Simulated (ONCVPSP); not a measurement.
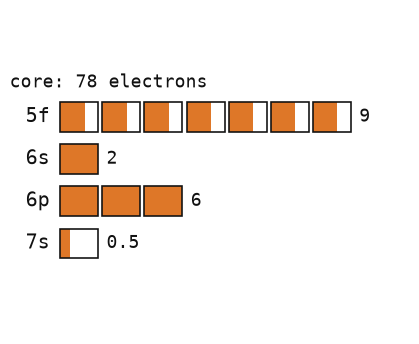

Figure 1. The valence shells of the reference configuration: a box for each of the 2l + 1 orbitals, shaded by the share of the shell that is filled, with the electron count at the right. The shells are those of the unaltered input.

# Run report: Bk, pseudopotential generation

System: berkelium (Bk, Z = 97), core [Xe] 4f14 5d10, reference valence 5f9 6s2 6p6 7s0.5 (an ion of charge +1.5), valence charge 19. (This line and the method describe the unaltered input from which the odd one was made.)
Method: ONCV potential, PBE, scalar-relativistic, made with ONCVPSP 4.0.1.

### Input file
```
# ATOM AND REFERENCE CONFIGURATION
# atsym  z   nc   nv     iexc    psfile
  Bk 97.00   13    4        4      upf
#
#   n    l    f
    1    0    2.00
    2    0    2.00
    2    1    6.00
    3    0    2.00
    3    1    6.00
    3    2   10.00
    4    0    2.00
    4    1    6.00
    4    2   10.00
    4    3   14.00
    5    0    2.00
    5    1    6.00
    5    2   10.00
    5    3    9.00
    6    0    2.00
    6    1    6.00
    7    0    2.00
#
# PSEUDOPOTENTIAL AND OPTIMIZATION
# lmax
    3
#
#   l,   rc,      ep,       ncon, nbas, qcut
    0    2.50    0.00    3    6    5.80
    1    2.30    0.00    5    9    5.40
    2    2.25    0.23    3    7    4.80
    3    1.50    0.00    4    9   13.70
#
# LOCAL POTENTIAL
# lloc, lpopt,  rc(5),   dvloc0
    3    5    1.50    0.00
#
# VANDERBILT-KLEINMAN-BYLANDER PROJECTORs
# l, nproj, debl
    0    2    2.30
    1    2    0.30
    2    1    2.60
    3    0    1.30
#
# MODEL CORE CHARGE
# icmod, fcfact, rcfact
    3    3.50    1.45
#
# LOG DERIVATIVE ANALYSIS
# epsh1, epsh2, depsh
   -4.00    5.00    0.02
#
# OUTPUT GRID
# rlmax, drl
    6.00    0.01
#
# TEST CONFIGURATIONS
# ncnf
    4
# nvcnf
#   n    l    f
    4
    5    3    9.00
    6    0    2.00
    6    1    6.00
    7    0    2.00
#
    4
    5    3    9.00
    6    0    2.00
    6    1    6.00
    7    0    1.00
#
    4
    5    3    9.00
    6    0    2.00
    6    1    6.00
    7    0    0.00
#
    5
    5    3    9.00
    6    0    2.00
    6    1    6.00
    7    0    1.00
    7    1    1.00
#
```

Hardware: 1 CPU thread, shared host.

Launched with:
```bash
oncvpsp.x < Bk.dat > Bk.out
```

### Log (extracts)
```
ONCVPSP  (Optimized Norm-Conservinng Vanderbilt PSeudopotential)
scalar-relativistic version 4.0.1

#   n    l    f        energy (Ha)
    1    0    2.00    -4.8645858E+03
    2    0    2.00    -9.2840977E+02
    2    1    6.00    -7.5479109E+02
    3    0    2.00    -2.3831511E+02
    3    1    6.00    -1.9077142E+02
    3    2   10.00    -1.5315464E+02
    4    0    2.00    -6.2551322E+01
    4    1    6.00    -4.7073531E+01
    4    2   10.00    -3.2757909E+01
    4    3   14.00    -1.8006729E+01
    5    0    2.00    -1.4174250E+01
    5    1    6.00    -9.2734779E+00
    5    2   10.00    -4.4606916E+00
    5    3    9.00    -1.3144074E-01
    6    0    2.00    -2.0012218E+00
    6    1    6.00    -8.7225414E-01
    7    0    2.00    -1.4471630E-01

Reference configufation results
  iterations    33
  all-electron total energy (Ha)   -3.20774464D+04

Begin loop to  construct optimized pseudo wave functions
and semi-local pseudopoentials for all angular momenta

Calculating optimized projector #   1

 for l=   0

    Fraction of norm inside rc  0.987623
    Optimizing pswf for qcut=   5.80 a_B^-1,  ecut=  16.81 Ha
    Residual kinetic energy error=  9.07D-08 Ha

    Energy error per electron        Cutoff
         Ha          eV             Ha
         0.01000     0.27211        4.92
         0.00100     0.02721        9.05
         0.00010     0.00272       11.36
         0.00001     0.00027       13.13

Calculating optimized projector #   2

 for l=   0

    Fraction of norm inside rc  0.120039
    Optimizing pswf for qcut=   5.80 a_B^-1,  ecut=  16.81 Ha
    Residual kinetic energy error=  5.43D-08 Ha

    Energy error per electron        Cutoff
         Ha          eV             Ha
         0.01000     0.27211        2.74
         0.00100     0.02721        8.51
         0.00010     0.00272       11.28
         0.00001     0.00027       13.32

WARNING wellstate: negative energy specified for n= 7 l=  1
WARNING scattering state with energy  0.25000000
WARNING will be used for the first projector

   Wellstate for l =  1  n =  7
     eigenvalue =   0.2500
     asymptotic potential =   0.7500
     half-point radius =  4.5154

Calculating optimized projector #   1

 for l=   1

    Fraction of norm inside rc  0.862203
    Optimizing pswf for qcut=   5.40 a_B^-1,  ecut=  14.56 Ha
    Residual kinetic energy error=  7.38D-05 Ha

    Energy error per electron        Cutoff
         Ha          eV             Ha
         0.01000     0.27211        5.25
         0.00100     0.02721       11.15
         0.00010     0.00272       14.39
         0.00001     0.00027       44.70

Calculating optimized projector #   2

 for l=   1

    Fraction of norm inside rc  0.108314
    Optimizing pswf for qcut=   5.40 a_B^-1,  ecut=  14.56 Ha
    Residual kinetic energy error=  5.69D-05 Ha

    Energy error per electron        Cutoff
         Ha          eV             Ha
         0.01000     0.27211        4.10
         0.00100     0.02721       10.69
         0.00010     0.00272       13.93
         0.00001     0.00027       24.16

WARNING wellstate: moderately localized bound state found for n= 6 l=  2
WARNING scattering state with energy  0.05000000
WARNING will be used for the first projector

   Wellstate for l =  2  n =  6
     eigenvalue =   0.0500
     asymptotic potential =   0.5500
     half-point radius =  4.0513

Calculating optimized projector #   1

 for l=   2

    Fraction of norm inside rc  0.417147
    Optimizing pswf for qcut=   4.80 a_B^-1,  ecut=  11.52 Ha
    Residual kinetic energy error=  1.01D-05 Ha

    Energy error per electron        Cutoff
         Ha          eV             Ha
         0.01000     0.27211        4.35
         0.00100     0.02721        5.91
         0.00010     0.00272        7.23
         0.00001     0.00027       11.79

Calculating optimized projector #   1

 for l=   3

    Fraction of norm inside rc  0.746743
    Optimizing pswf for qcut=  13.70 a_B^-1,  ecut=  93.79 Ha
    Residual kinetic energy error=  4.07D-07 Ha

    Energy error per electron        Cutoff
         Ha          eV             Ha
         0.01000     0.27211       50.50
         0.00100     0.02721       60.76
         0.00010     0.00272       69.16
         0.00001     0.00027       76.23

Construct Vanderbilt / Kleinmman-Bylander projectors

B matrix Hermiticity error, ll=   0
   1   2    1.9431E-04

  Orthonormal projector coefficients  1.7029E+01  1.1788E+00

B matrix Hermiticity error, ll=   1
   1   2    1.2622E-04

  Orthonormal projector coefficients  1.3283E+01  9.6374E-01

Model core correction analysis
  based on d2Exc/dn_idn_j

d2excae - all-electron derivatives

   -1.484728D-02   -1.471137D-02   -1.111466D-02   -2.117397D-03
   -1.471122D-02   -2.171442D-02   -1.697877D-02   -1.200437D-03
   -1.111448D-02   -1.697871D-02   -1.943825D-02   -3.205962D-03
   -2.116927D-03   -1.200173D-03   -3.204887D-03   -2.534531D-02

d2excps - pseudofunction derivatives with no core correction

   -2.624053D-02   -2.340601D-02   -1.486014D-02   -2.676485D-03
   -2.340533D-02   -2.710721D-02   -1.688799D-02   -1.759784D-03
   -1.486005D-02   -1.688781D-02   -1.978121D-02   -3.269774D-03
   -2.676036D-03   -1.759078D-03   -3.268695D-03   -2.540028D-02

rms 2nd derivative error    4.606559E-03

rmatch, rhocmatch    1.0039   12.5987

Teter function model core charge with specified parameters

d2excps - pseudofunction derivatives with core correction

   -1.787506D-02   -1.654212D-02   -1.218744D-02   -2.237849D-03
   -1.654210D-02   -1.741829D-02   -1.415575D-02   -1.119894D-03
   -1.218729D-02   -1.415561D-02   -1.811053D-02   -3.158882D-03
   -2.237379D-03   -1.119626D-03   -3.157804D-03   -2.534170D-02

rms 2nd derivative error    1.843541E-03

Pseudoatom total energy -111.906929

Diagnostic tests using Vanderbilt-Kleinman-Bylander pseudopotentials
  1 or more projectors used as specified by nproj input data

   l    rcore       rmatch      e in        delta e   norm test  slope test

   0   2.5071370   2.5832591  -2.0012218   0.0000012   1.0001973   1.0001819
   0   2.5071370   2.5832591  -0.1447163   0.0000017   1.0000247   1.0000038

   1   2.3057188   2.3757254  -0.8722541   0.0000005   1.0001266   1.0001326
   1   2.3057188   2.3757254   0.2500000   0.0000072   1.0002248   1.0002248

   2   2.2512017   2.3195531   0.0500000   0.0000273   1.0000077   1.0000077

   3   1.5078207   1.5536014  -0.1314407   0.0000031   1.0000028   0.9999950

 Testing for bound ghosts
   n   l    E NL Schr. Eq   E Basis Diag.   E Cutoff

       0                       -8.360822     20.70  WARNING - GHOST(-)
   1   0       -2.001221       -1.999465     20.70
   2   0       -0.144715       -0.133431     20.70

       1                       -2.214970     74.54  WARNING - GHOST(-)
   2   1       -0.872254       -0.872238     74.54

       2                       -0.882742     36.11  WARNING - GHOST(-)
   3   2       -0.032917       -0.013031     36.11

 Testing for highly-localized positive-energy ghosts
       l    <radius>/rc     E Basis Diag.   E Cutoff

Test configuration 0

   n   l     f        eae           eps        diff
   1   0  2.0000-4864.58584442
   2   0  2.0000 -928.40977133
   2   1  6.0000 -754.79109280
   3   0  2.0000 -238.31510561
   3   1  6.0000 -190.77141757
   3   2 10.0000 -153.15464491
   4   0  2.0000  -62.55132195
   4   1  6.0000  -47.07353078
   4   2 10.0000  -32.75790856
   4   3 14.0000  -18.00672902
   5   0  2.0000  -14.17424975
   5   1  6.0000   -9.27347793
   5   2 10.0000   -4.46069164
   5   3  9.0000   -0.13144074   -0.13143764    3.10D-06
   6   0  2.0000   -2.00122181   -2.00122063    1.18D-06
   6   1  6.0000   -0.87225414   -0.87225360    5.39D-07
   7   0  2.0000   -0.14471630   -0.14471464    1.65D-06

    Total energies and differences
      AE_ref= -3.20774464D+04  AE_tst= -3.20774464D+04  dif=  0.00D+00
      PS_ref= -1.11906929D+02  PS_tst= -1.11906929D+02  dif= -9.95D-14
      PSP excitation error=  9.95D-14

Test configuration 1

   n   l     f        eae           eps        diff
   1   0  2.0000-4864.58584442
   2   0  2.0000 -928.40977133
   2   1  6.0000 -754.79109280
   3   0  2.0000 -238.31510561
   3   1  6.0000 -190.77141757
   3   2 10.0000 -153.15464491
   4   0  2.0000  -62.55132195
   4   1  6.0000  -47.07353078
   4   2 10.0000  -32.75790856
   4   3 14.0000  -18.00672902
   5   0  2.0000  -14.17424975
   5   1  6.0000   -9.27347793
   5   2 10.0000   -4.46069164
   5   3  9.0000   -0.13144074   -0.13143764    3.10D-06
   6   0  2.0000   -2.00122181   -2.00122063    1.18D-06
   6   1  6.0000   -0.87225414   -0.87225360    5.39D-07
   7   0  2.0000   -0.14471630   -0.14471464    1.65D-06

    Total energies and differences
      AE_ref= -3.20774464D+04  AE_tst= -3.20774464D+04  dif=  0.00D+00
      PS_ref= -1.11906929D+02  PS_tst= -1.11906929D+02  dif= -9.95D-14
      PSP excitation error=  9.95D-14

Test configuration 2

   n   l     f        eae           eps        diff
   1   0  2.0000-4864.82553580
   2   0  2.0000 -928.64849534
   2   1  6.0000 -755.02983899
   3   0  2.0000 -238.55297751
   3   1  6.0000 -191.00928573
   3   2 10.0000 -153.39253749
   4   0  2.0000  -62.78932500
   4   1  6.0000  -47.31155347
   4   2 10.0000  -32.99592215
   4   3 14.0000  -18.24465272
   5   0  2.0000  -14.41235952
   5   1  6.0000   -9.51180333
   5   2 10.0000   -4.69942505
   5   3  9.0000   -0.37084121   -0.37102775   -1.87D-04
   6   0  2.0000   -2.24254103   -2.24221486    3.26D-04
   6   1  6.0000   -1.11325092   -1.11302404    2.27D-04
   7   0  1.0000   -0.33977471   -0.33975953    1.52D-05

    Total energies and differences
      AE_ref= -3.20774464D+04  AE_tst= -3.20772066D+04  dif=  2.40D-01
      PS_ref= -1.11906929D+02  PS_tst= -1.11666954D+02  dif=  2.40D-01
      PSP excitation error= -1.81D-04

Test configuration 3

   n   l     f        eae           eps        diff
   1   0  2.0000-4865.10353530
   2   0  2.0000 -928.92500109
   2   1  6.0000 -755.30637056
   3   0  2.0000 -238.82821329
   3   1  6.0000 -191.28451380
   3   2 10.0000 -153.66780220
   4   0  2.0000  -63.06472968
   4   1  6.0000  -47.58697931
   4   2 10.0000  -33.27133011
   4   3 14.0000  -18.51992981
   5   0  2.0000  -14.68782850
   5   1  6.0000   -9.78754103
   5   2 10.0000   -4.97565753
   5   3  9.0000   -0.64713203   -0.64771493   -5.83D-04
   6   0  2.0000   -2.52149777   -2.52091680    5.81D-04
   6   1  6.0000   -1.38999917   -1.38940425    5.95D-04

    Total energies and differences
      AE_ref= -3.20774464D+04  AE_tst= -3.20767591D+04  dif=  6.87D-01
      PS_ref= -1.11906929D+02  PS_tst= -1.11219098D+02  dif=  6.88D-01
      PSP excitation error= -4.81D-04

Test configuration 4

   n   l     f        eae           eps        diff
   1   0  2.0000-4864.64955423
   2   0  2.0000 -928.47287447
   2   1  6.0000 -754.85419232
   3   0  2.0000 -238.37770514
   3   1  6.0000 -190.83401353
   3   2 10.0000 -153.21725753
   4   0  2.0000  -62.61406368
   4   1  6.0000  -47.13628774
   4   2 10.0000  -32.82066095
   4   3 14.0000  -18.06942148
   5   0  2.0000  -14.23713167
   5   1  6.0000   -9.33650899
   5   2 10.0000   -4.52401036
   5   3  9.0000   -0.19530666   -0.19552673   -2.20D-04
   6   0  2.0000   -2.06669360   -2.06651051    1.83D-04
   6   1  6.0000   -0.93730870   -0.93700155    3.07D-04
   7   0  1.0000   -0.18363606   -0.18364334   -7.28D-06
   7   1  1.0000   -0.06095659   -0.06094875    7.84D-06

    Total energies and differences
      AE_ref= -3.20774464D+04  AE_tst= -3.20773292D+04  dif=  1.17D-01
      PS_ref= -1.11906929D+02  PS_tst= -1.11789563D+02  dif=  1.17D-01
      PSP excitation error= -1.07D-04
```

### What the run reported

- outcome: generated, with a ghost state
- ghost flags of the generator: 3 GHOST(-), 0 GHOST(+)
- largest excitation error printed: 13 meV
- wall time: 6.7 s

### What is odd here

The input is odd on purpose: occupation of the last valence shell set to 2.00. The program ran to the end. The all-electron total energy moves by −0.44 Ha against the unaltered input (−32077.0103 Ha), so the atom computed isn't the one that the system line describes. The unaltered input has a GHOST(-) flag too. The potential has a bound ghost state, so it can't be used as it stands. Warnings of the program, in the generation or the tests: wellstate: moderately localized bound state found for n= 6 l= 2; wellstate: negative energy specified for n= 7 l= 1.
